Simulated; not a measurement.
In doubt: masses and optical values from hybrid runs of this build are listed as unsure (in some of the runs), which bears on the screening that GW takes from such a start.

The crystal is CF (chair-type functionalised monolayer).

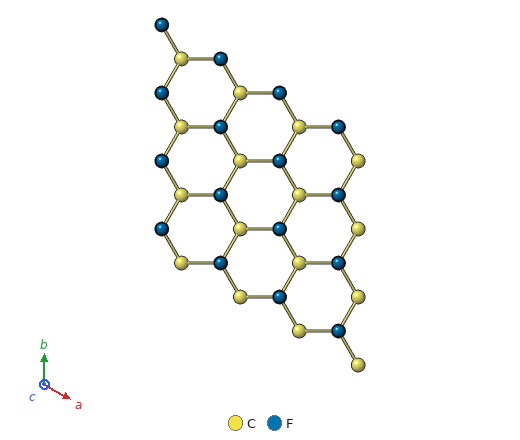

The structure (carbon yellow, fluorine blue). 4×4×1 cells are drawn.

The cell holds 4 atoms: 2 C and 2 F. Its edges and angles: a = 2.606 Å, b = 2.606 Å, c = 29.700 Å, α = 90.0°, β = 90.0°, γ = 120.0°. Vacuum lies along c.

```xyz
4
Lattice="2.6060 0.0000 0.0000 -1.3030 2.2569 0.0000 0.0000 0.0000 29.7000" Properties=species:S:1:pos:R:3
C     0.0000    1.5046   15.0962
C     1.3030    0.7523   14.6038
F     0.0000    1.5046   16.4689
F     1.3030    0.7523   13.2311
```

The structure was relaxed with PBE. The runs that relaxed it are not among those shown.

Gaps computed with an electronic-structure code without a self-energy: HSE06 4.95 eV, r2SCAN 3.67 eV and PBE0 5.71 eV.

Q: Estimate the G0W0@HSE06 gap with 9×9×1 mesh, 212 empty bands, screening to 66 eV, PAW set soft_1 files.

About 7.39 eV: on its mesh the run moves the gap from 4.95 eV by +2.44 eV. Among the scalar-relativistic levels given, PBE0 is nearest (−1.68 eV). Bands and cutoff are finite, so the gap is not at the basis limit. The miss can reach some tenths of an eV and take either sign; the mesh is an error of its own. The mesh in the plane is coarse for a sheet; gap and any exciton binding can still move on denser ones.

Wall times in the study that this comes from, which may hold more runs than are used here (CF, 4 atoms), all on 1 × NVIDIA H100 80GB HBM3 (shared by up to 6 runs) with 3 threads of AMD EPYC 7R13 (Zen 3), shared host:

| run | level | k-mesh | cutoff | empty bands | screening cutoff | frequencies | wall time |
| --- | --- | --- | --- | --- | --- | --- | --- |
| SCF and bands | HSE06 | 9×9×1 | 420 eV | – | – | – | 25 s |
| SCF and bands | r2SCAN | 12×12×1 | 500 eV | – | – | – | 18 s |
| G0W0 | HSE06 | 9×9×1 | 420 eV | 212 | 66 eV | contour deformation | 70 s |
| SCF and bands | PBE0 | 9×9×1 | 420 eV | – | – | – | 28 s |

[Paths, hosts, dates, memory and timing lines, banners, echoed tables and standing remarks are left out of the program output.]

[Logs are printed without paths, hosts, clocks, repeated set-up lines and the standing remarks that a program may print on its own settings, such as how far it seeks lower states.]

[Runs of the session that timed out or met a known fault of the program may be left out.]

[Cells called generated may have been cut or substituted from an entry of the Crystallography Open Database or the Materials Project.]

[Hosts, paths, dates, database ids (printed as entryN), source tags and the programs' standing remarks are cut or masked in the printed files.]
